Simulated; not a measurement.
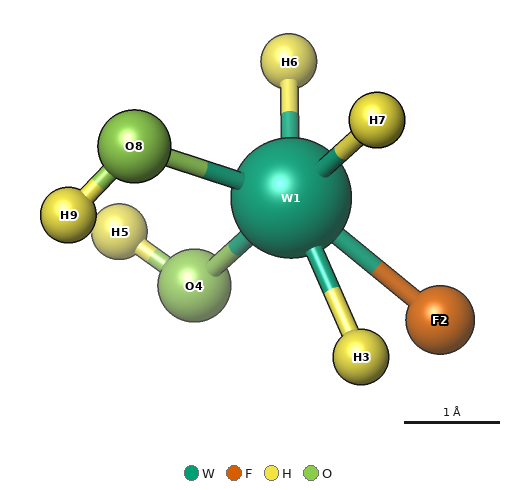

The input geometry (ball-and-stick view, seen at a tilt; atoms are numbered from 1 in the order of the input). Sticks mark near contacts. Bond lengths as drawn: F–W 2.05 Å, H–O 1.01 Å, H–W 1.72 to 1.92 Å and O–W 1.94 Å.

# Run report: WH$_{5}$O$_{2}$F, geometry relaxation (part 1 of 2)

- system: WH$_{5}$O$_{2}$F
- method: RKS PBE/def2-SVP

The input holds or restrains some coordinates. It belongs to a series of runs on one base structure; here: pulled along the bonds that form and break, towards end A. Figures and captions count atoms from 1; the log counts them from 0 in places.

**The input**
```yaml
crystal:
  periodic: [false, false, false]
  atoms:
    - { symbol: W, position_ang: [0.0, 0.0, 0.0] }
    - { symbol: F, position_ang: [0.9293, 0.0, 1.8273] }
    - { symbol: H, position_ang: [1.7303, 0.0, 0.8322] }
    - { symbol: O, position_ang: [0.0, 1.94, 0.0] }
    - { symbol: H, position_ang: [-0.6343, 2.2771, -0.71] }
    - { symbol: H, position_ang: [-1.72, 0.0, 0.0] }
    - { symbol: H, position_ang: [0.0, -1.72, 0.0] }
    - { symbol: O, position_ang: [0.0, 0.0, -1.94] }
    - { symbol: H, position_ang: [0.5278, 0.7924, -2.2771] }
basis:
  gaussian: { orbitals: def2-SVP }
hamiltonian:
  xc: pbe
relax:
  f_tol: 0.15
  max_steps: 25
  restrain:
    - { distance: [1, 2], at: 2.12, k: 30.0 }
    - { distance: [0, 1], at: 1.85, k: 30.0 }
    - { distance: [0, 2], at: 1.72, k: 30.0 }
output:
  orbitals: {}
```

Hardware: 2 threads of AMD EPYC (Zen 3), 32 GiB of memory available, shared host.

Launch command:
```bash
dft run input.yaml --threads 2 --pin off --max-ram 3072MiB --backend cpu --events-out ev --progress --plain --runs-dir out
```

**Log**
```
The last accepted step is kept in [file] (removed where the run ends without a failure and the disk answers)
Engine: dft, x86_64-unknown-linux-gnu
Functional definition: PBE
  parameter kappa = 0.804
  parameter beta = 0.06672455060314922
  exchange = pbe_x(kappa = kappa, mu = beta*pi^2/3)
  correlation = pbe_c(beta = beta)
1031 factors; their error is unknown
mean field evaluation 1: about -8691.3298 eV, gradient 7.7e1 eV
mean field evaluation 2: about -8481.1099 eV, gradient 2.8e2 eV
mean field evaluation 4: about -8685.9769 eV, gradient 8.5e1 eV
mean field evaluation 8: about -8703.6811 eV, gradient 6.5e-1 eV
mean field evaluation 16: about -8703.6849 eV, gradient 6.4e-4 eV
mean field evaluation 32: about -8686.5354 eV, gradient 4.0e1 eV
mean field -8703.68493188 eV, -319.8545216770 hartree, gradient 2.9e-6 eV, S^2 0.000000; 5 other end points of the search recorded, 0 dependent functions left out
the calculation of the forces begins
reference -8703.68499725 eV, -319.8545240794 hartree; 22, 22 occupied and 77, 77 virtual orbitals, 1031 factors
relax step   1: F+E_penalty+E_count = -8703.68493188 eV  Δ(F+E_penalty+E_count) = +0.000e0 eV  max|allowed force component| = 2.493e0 eV/Å  E_restraint = 11.84921626 eV  max|allowed force component, restraints' pulls added| = 2.321e1 eV/Å  Δτ_max = 0.0000 Å  (240 SCF iters, accepted)
  distance F 1 - H 2 = 1.2774 Å
  distance W 0 - F 1 = 2.0500 Å
  distance W 0 - H 2 = 1.9200 Å
these checks for a lower state are left out or cut short: starts, cluster_reference, orbital_swaps, neighbouring_geometries, increment
1031 factors; their error is unknown
mean field evaluation 64: about -8705.1024 eV, gradient 6.8e-2 eV
mean field -8705.04780888 eV, -319.9046064832 hartree, gradient 2.9e-5 eV, S^2 0.000000; 0 other end points of the search recorded, 0 dependent functions left out
[... from here on the field's lines of each further geometry are left out, up to the last ...]
relax step   2: F+E_penalty+E_count = -8705.04780888 eV  Δ(F+E_penalty+E_count) = -1.363e0 eV  max|allowed force component| = 2.620e0 eV/Å  E_restraint = 4.25683110 eV  max|allowed force component, restraints' pulls added| = 1.483e1 eV/Å  Δτ_max = 0.1946 Å  (46 SCF iters, accepted)
relax step   3: F+E_penalty+E_count = -8706.32504373 eV  Δ(F+E_penalty+E_count) = -1.277e0 eV  max|allowed force component| = 1.628e0 eV/Å  E_restraint = 0.49351277 eV  max|allowed force component, restraints' pulls added| = 5.138e0 eV/Å  Δτ_max = 0.1947 Å  (48 SCF iters, accepted)
relax step   4: F+E_penalty+E_count = -8707.36744750 eV  Δ(F+E_penalty+E_count) = -1.042e0 eV  max|allowed force component| = 1.248e0 eV/Å  E_restraint = 0.02640447 eV  max|allowed force component, restraints' pulls added| = 1.440e0 eV/Å  Δτ_max = 0.1939 Å  (38 SCF iters, accepted)
relax step   5: F+E_penalty+E_count = -8708.03228444 eV  Δ(F+E_penalty+E_count) = -6.648e-1 eV  max|allowed force component| = 1.089e0 eV/Å  E_restraint = 0.03838836 eV  max|allowed force component, restraints' pulls added| = 1.589e0 eV/Å  Δτ_max = 0.1949 Å  (39 SCF iters, accepted)
relax step   6: F+E_penalty+E_count = -8708.42494582 eV  Δ(F+E_penalty+E_count) = -3.927e-1 eV  max|allowed force component| = 7.540e-1 eV/Å  E_restraint = 0.03522306 eV  max|allowed force component, restraints' pulls added| = 1.447e0 eV/Å  Δτ_max = 0.1983 Å  (39 SCF iters, accepted)
relax step   7: F+E_penalty+E_count = -8708.58898724 eV  Δ(F+E_penalty+E_count) = -1.640e-1 eV  max|allowed force component| = 6.938e-1 eV/Å  E_restraint = 0.02187534 eV  max|allowed force component, restraints' pulls added| = 5.941e-1 eV/Å  Δτ_max = 0.1945 Å  (37 SCF iters, accepted)
relax step   8: F+E_penalty+E_count = -8708.64635713 eV  Δ(F+E_penalty+E_count) = -5.737e-2 eV  max|allowed force component| = 7.653e-1 eV/Å  E_restraint = 0.04233097 eV  max|allowed force component, restraints' pulls added| = 7.699e-1 eV/Å  Δτ_max = 0.0999 Å  (38 SCF iters, accepted)
relax step   9: F+E_penalty+E_count = -8708.65575081 eV  Δ(F+E_penalty+E_count) = -9.394e-3 eV  max|allowed force component| = 6.599e-1 eV/Å  E_restraint = 0.02315133 eV  max|allowed force component, restraints' pulls added| = 5.255e-1 eV/Å  Δτ_max = 0.0663 Å  (33 SCF iters, accepted)
relax step  10: F+E_penalty+E_count = -8708.68901657 eV  Δ(F+E_penalty+E_count) = -3.327e-2 eV  max|allowed force component| = 8.470e-1 eV/Å  E_restraint = 0.01906761 eV  max|allowed force component, restraints' pulls added| = 8.470e-1 eV/Å  Δτ_max = 0.1963 Å  (37 SCF iters, accepted)
relax step  11: F+E_penalty+E_count = -8708.72235603 eV  Δ(F+E_penalty+E_count) = -3.334e-2 eV  max|allowed force component| = 6.854e-1 eV/Å  E_restraint = 0.01490776 eV  max|allowed force component, restraints' pulls added| = 6.854e-1 eV/Å  Δτ_max = 0.0830 Å  (39 SCF iters, accepted)
relax step  12: F+E_penalty+E_count = -8708.77731493 eV  Δ(F+E_penalty+E_count) = -5.496e-2 eV  max|allowed force component| = 5.777e-1 eV/Å  E_restraint = 0.01040798 eV  max|allowed force component, restraints' pulls added| = 5.249e-1 eV/Å  Δτ_max = 0.1945 Å  (38 SCF iters, accepted)
relax step  13: F+E_penalty+E_count = -8708.80468627 eV  Δ(F+E_penalty+E_count) = -2.737e-2 eV  max|allowed force component| = 8.266e-1 eV/Å  E_restraint = 0.00949139 eV  max|allowed force component, restraints' pulls added| = 6.976e-1 eV/Å  Δτ_max = 0.2000 Å  (37 SCF iters, accepted)
relax step  14: F+E_penalty+E_count = -8708.83810676 eV  Δ(F+E_penalty+E_count) = -3.342e-2 eV  max|allowed force component| = 7.505e-1 eV/Å  E_restraint = 0.00529854 eV  max|allowed force component, restraints' pulls added| = 7.505e-1 eV/Å  Δτ_max = 0.1523 Å  (38 SCF iters, accepted)
relax step  15: F+E_penalty+E_count = -8708.87011569 eV  Δ(F+E_penalty+E_count) = -3.201e-2 eV  max|allowed force component| = 5.385e-1 eV/Å  E_restraint = 0.00696028 eV  max|allowed force component, restraints' pulls added| = 5.130e-1 eV/Å  Δτ_max = 0.0846 Å  (31 SCF iters, accepted)
relax step  16: F+E_penalty+E_count = -8708.89288428 eV  Δ(F+E_penalty+E_count) = -2.277e-2 eV  max|allowed force component| = 6.656e-1 eV/Å  E_restraint = 0.01056128 eV  max|allowed force component, restraints' pulls added| = 6.656e-1 eV/Å  Δτ_max = 0.2000 Å  (38 SCF iters, accepted)
relax step  17: F+E_penalty+E_count = -8708.90118008 eV  Δ(F+E_penalty+E_count) = -8.296e-3 eV  max|allowed force component| = 8.232e-1 eV/Å  E_restraint = 0.01262780 eV  max|allowed force component, restraints' pulls added| = 8.054e-1 eV/Å  Δτ_max = 0.2000 Å  (38 SCF iters, accepted)
relax step  18: F+E_penalty+E_count = -8708.93802264 eV  Δ(F+E_penalty+E_count) = -3.684e-2 eV  max|allowed force component| = 6.349e-1 eV/Å  E_restraint = 0.00582421 eV  max|allowed force component, restraints' pulls added| = 3.387e-1 eV/Å  Δτ_max = 0.1054 Å  (32 SCF iters, accepted)
relax step  19: F+E_penalty+E_count = -8708.94232399 eV  Δ(F+E_penalty+E_count) = -4.301e-3 eV  max|allowed force component| = 6.411e-1 eV/Å  E_restraint = 0.00908931 eV  max|allowed force component, restraints' pulls added| = 4.273e-1 eV/Å  Δτ_max = 0.1066 Å  (31 SCF iters, accepted)
relax step  20: F+E_penalty+E_count = -8708.95178026 eV  Δ(F+E_penalty+E_count) = -9.456e-3 eV  max|allowed force component| = 6.684e-1 eV/Å  E_restraint = 0.00868843 eV  max|allowed force component, restraints' pulls added| = 1.583e-1 eV/Å  Δτ_max = 0.0550 Å  (32 SCF iters, accepted)
the calculation of the forces begins
reference -8708.95141650 eV, -320.0480614172 hartree; 22, 22 occupied and 77, 77 virtual orbitals, 1031 factors
relax step  21: F+E_penalty+E_count = -8708.95134948 eV  Δ(F+E_penalty+E_count) = +4.308e-4 eV  max|allowed force component| = 6.644e-1 eV/Å  E_restraint = 0.00710675 eV  max|allowed force component, restraints' pulls added| = 2.338e-2 eV/Å  Δτ_max = 0.0154 Å  (34 SCF iters, accepted)
  distance F 1 - H 2 = 2.1391 Å
  distance W 0 - F 1 = 1.8583 Å
  distance W 0 - H 2 = 1.7136 Å
1031 factors; their error is unknown
mean field evaluation 224: about -8708.9287 eV, gradient 5.3e0 eV
```

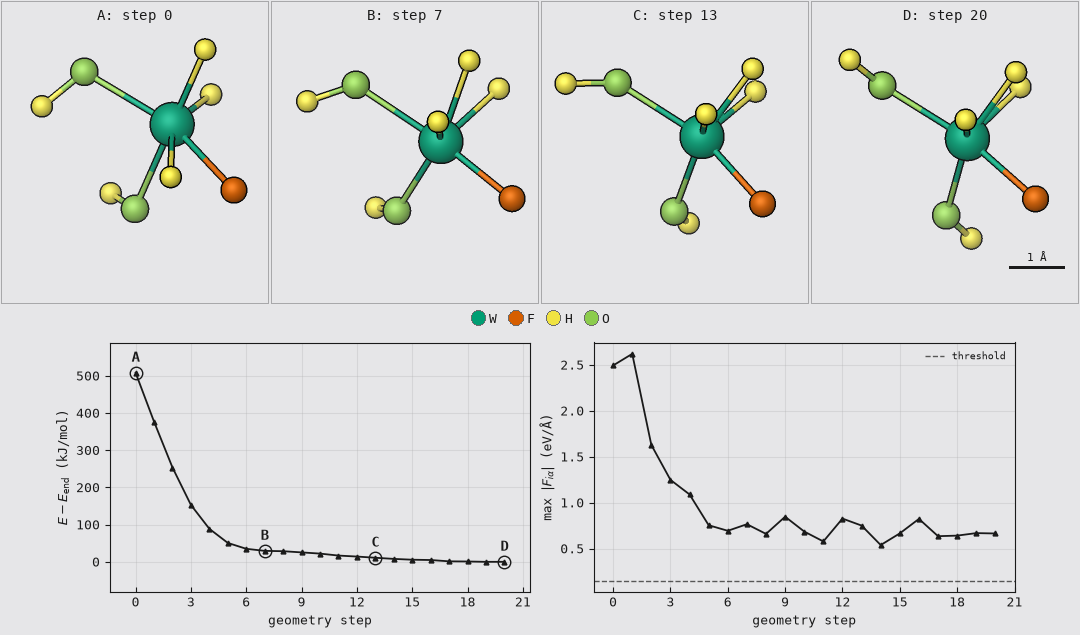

Frames of the restrained relaxation (ball-and-stick view, seen at a tilt) above the curves, on which the letters mark them (the first geometry is step 0 here and step 1 in the log).

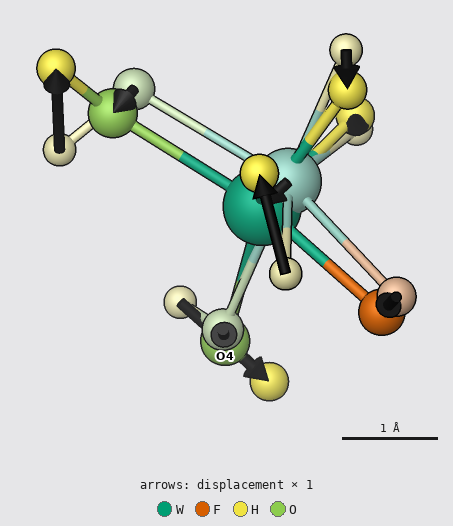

Start (faint) and end (solid) with the displacements as black arrows, at true length (ball-and-stick view, seen at a tilt). The two geometries are laid on each other by the best rigid fit. The atom that moves furthest after the best rigid fit is H5 (1.29 Å). Largest moves by element: H 1.29 Å, F 0.54 Å, O 0.45 Å, W 0.39 Å. Distances before and after: W1–H3 1.920 → 1.714 Å, W1–F2 2.050 → 1.858 Å, W1–O8 1.940 → 1.856 Å, O4–H5 1.010 → 0.973 Å. Among the angles that change: H3–W1–O4 90.0° → 141.5°, H3–W1–H7 90.0° → 53.2°, F2–W1–H3 37.4° → 73.5°. After 20 geometry steps the energy has fallen by 508.1 kJ/mol. Largest force component: 2.5 eV/Å at the start, 0.66 eV/Å at the end. (Atoms are counted from 1 in the order of the input.)

```
mean field -8708.95134948 eV, -320.0480589543 hartree, gradient 2.0e-5 eV, S^2 0.000000; 1 other end points of the search recorded, 0 dependent functions left out
the calculation of the forces begins
reference -8708.95141650 eV, -320.0480614172 hartree; 22, 22 occupied and 77, 77 virtual orbitals, 1031 factors
Total energy: -8708.95141650 eV, -320.0480614172 hartree
Atom 0 at     0.117147     0.352588    -0.116238 Å, force     0.102951    -0.126140    -0.196991 eV/Å
Atom 1 at     0.571561     0.441743     1.683419 Å, force    -0.193299     0.331902     0.664405 eV/Å
Atom 2 at     1.473321    -0.673199     0.096134 Å, force     0.101208    -0.195437    -0.450931 eV/Å
Atom 3 at    -0.403214     2.218435    -0.031901 Å, force     0.011784     0.002309     0.005272 eV/Å
Atom 4 at    -1.117175     2.729846     0.387109 Å, force    -0.003322    -0.000517     0.001367 eV/Å
Atom 5 at    -1.428581    -0.333555    -0.038011 Å, force    -0.003636    -0.009016    -0.002901 eV/Å
Atom 6 at     0.090494    -1.343155     0.204319 Å, force    -0.001796    -0.004616    -0.010371 eV/Å
Atom 7 at     0.443327     0.168083    -1.934046 Å, force    -0.023381     0.005859    -0.016538 eV/Å
Atom 8 at     1.086219    -0.271286    -2.518385 Å, force     0.009489    -0.004344     0.006687 eV/Å
Dipole moment:    -0.018501     0.156360    -0.475428 e Å
```

**Trajectory as extended XYZ (Å, eV, eV/Å), 21 frames, from step=1 to step=21**
```
9
Properties=species:S:1:pos:R:3:forces:R:3 step=1 energy=-8703.68493
W     0.0000    0.0000    0.0000    0.7944   2.0532  -2.4930
F     0.9293    0.0000    1.8273   -1.2544   1.3091   0.7407
H     1.7303    0.0000    0.8322    0.8622  -2.1614  -0.9204
O     0.0000    1.9400    0.0000   -0.9044   0.8508  -1.2149
H    -0.6343    2.2771   -0.7100    0.6827   0.2510   1.1619
H    -1.7200    0.0000    0.0000   -0.5409  -1.6958   0.7899
H     0.0000   -1.7200    0.0000   -0.2569  -0.8064  -0.0700
O     0.0000    0.0000   -1.9400    1.3314   1.2572   2.0368
H     0.5278    0.7924   -2.2771   -0.7141  -1.0577  -0.0310
9
Properties=species:S:1:pos:R:3:forces:R:3 step=2 energy=-8705.04781
W     0.0781    0.0331    0.0346    2.6196   1.9839   0.5887
F     0.7702    0.0309    1.9063   -2.5408   0.8170  -0.0082
H     1.7959   -0.0506    0.6560    0.5862  -2.0036  -2.1206
O    -0.0019    1.9625   -0.0081   -1.2528  -0.1313  -0.9593
H    -0.6340    2.2889   -0.7003    0.3530   0.5568   0.5058
H    -1.7176   -0.0408    0.0194   -0.0081  -1.3699   0.9894
H    -0.0041   -1.7308   -0.0003   -0.5014  -0.0226  -0.3399
O     0.0241    0.0125   -1.8930    1.2009   0.8463   1.5103
H     0.5224    0.7837   -2.2823   -0.4568  -0.6766  -0.1662
9
Properties=species:S:1:pos:R:3:forces:R:3 step=3 energy=-8706.32504
W     0.1736    0.0611    0.0974    0.8367   1.3585   0.4019
F     0.6083    0.0687    1.9726   -1.5083   0.3804  -0.7644
H     1.8787   -0.1149    0.4921    0.4449  -1.6279  -1.1357
O    -0.0319    1.9559   -0.0182   -0.8012  -0.4474  -0.4618
H    -0.6354    2.3025   -0.7025   -0.1482   0.6514   0.0075
H    -1.7076   -0.0651    0.0447    0.6764  -0.9191   0.8877
H    -0.0181   -1.7202   -0.0134   -0.4152   0.5355  -0.3329
O     0.0492    0.0244   -1.8518    1.2670   0.4041   1.6131
H     0.5164    0.7772   -2.2885   -0.3521  -0.3355  -0.2156
9
Properties=species:S:1:pos:R:3:forces:R:3 step=4 energy=-8707.36745
W     0.2217    0.1179    0.1270   -0.5455  -0.1519  -0.1428
F     0.5038    0.1237    1.9629   -0.5601   0.3194   0.5188
H     1.9093   -0.2857    0.4054   -0.0181  -1.2480  -0.6932
O    -0.0942    1.9703   -0.0396   -0.3590   0.2758  -0.3868
H    -0.6737    2.3523   -0.7192   -0.3052   0.5360  -0.0417
H    -1.6296   -0.1456    0.1343    1.0657  -0.5533   0.5944
H    -0.0572   -1.6461   -0.0494   -0.0246   0.6520  -0.1655
O     0.1528    0.0168   -1.7857    1.1080   0.6918   0.3309
H     0.5003    0.7861   -2.3033   -0.3611  -0.5219  -0.0141
```

The PBE/def2-SVP relaxation behind this (9 atoms in its input) took 37 s of wall time on 2 threads of AMD EPYC 7R43 (Zen 3). The machine was shared with other jobs. The program was a development build.
